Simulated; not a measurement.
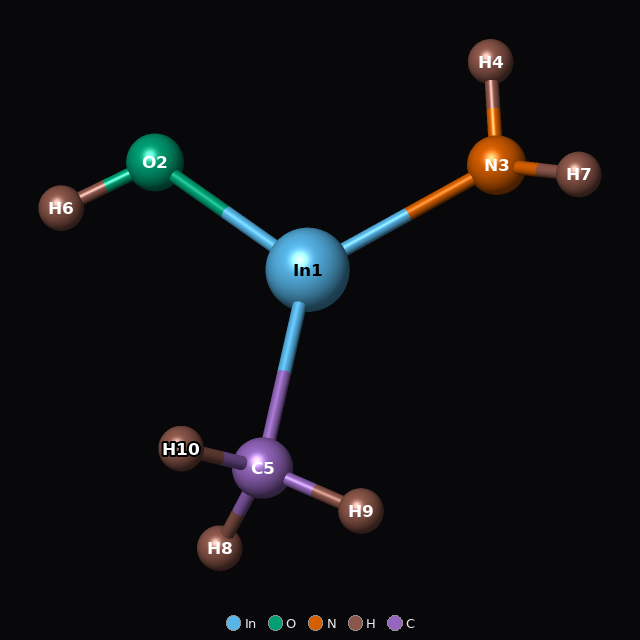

Sticks follow a distance rule. Harmonic vibrations computed with RKS PBE0-D4/def2-TZVP, core potentials on In at a stationary point of the same level.

**How many imaginary frequencies does it have?**

A minimum: no imaginary frequency, and the lowest mode lies at 34 cm⁻¹.

**List the wavenumbers.**

24 modes: 34, 103, 134, 135, 276, 311, 356, 512, 583, 616, 706, 715, 762, 786, 1198, 1452, 1453, 1549, 3068, 3160, 3169, 3580, 3686, 3904 cm⁻¹.

The PBE0-D4/def2-TZVP vibrational analysis behind this (10 atoms in its input) needed 1.9 min of wall time on 4 threads of Arm Neoverse V1. The host was shared, so the time is rough. The program was a development build.
